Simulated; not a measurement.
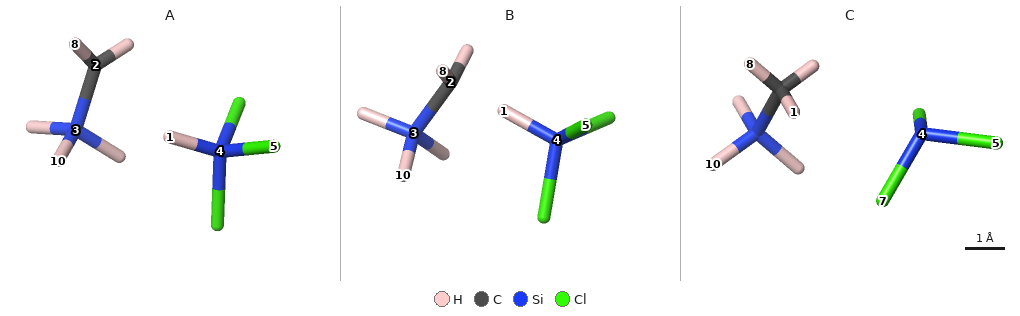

Three geometries of CH$_{6}$Cl$_{3}$Si$_{2}$ (multiplicity 2): a saddle point and the two minima that it joins, in shuffled order. A stick model, seen at a tilt. Sticks join atoms that are closer than about 1.2 times the sum of their covalent radii (a little more with hydrogen).

Stationary points at PBE0-D4/def2-TZVP, single-point energies with B2PLYP (def2-TZVPP where no basis is named). The energies are electronic, without zero-point or thermal terms, and both ends are the minima reached downhill from the saddle, with any fragments still in contact.

> Which frame is the transition state, what reaction does it lead through, and what barrier is to be expected?

Frame B is the saddle point. Counted by bonded pieces, C holds CH₆Si + SiCl₃ and A holds CH₅Si + SiHCl₃. From C over the saddle to A, a bond forms: H–Si (3.41 → 1.59 → 1.47 Å). A bond breaks: C–H (1.09 → 1.59 → 3.05 Å). The saddle has one imaginary mode, 837i cm⁻¹. With B2PLYP the barrier is 0.86 eV from C and 0.32 eV from A, and A lies 0.54 eV above C. By Pauling bond orders of the changing bonds the saddle lies closer to A, the higher end, as Hammond's postulate suggests.

Limits of the set-up: the start holds two separate molecules, 3.3 Å apart at their closest, whose relative position is a soft coordinate.

Cost: 6 timed runs behind this (inputs of 12 atoms) took 4.3 s to 4 min of wall time each (median 63 s), on one NVIDIA H100 GPU, with 4 threads of AMD EPYC 7R13. Launch command: `dft run in.yaml --threads 4 --pin off --events-out ev --progress --plain --max-ram 66560MiB --backend cuda --devices 0, --max-vram 37GiB`. The hosts and some GPUs were shared, so the times are rough. The program was a development build.
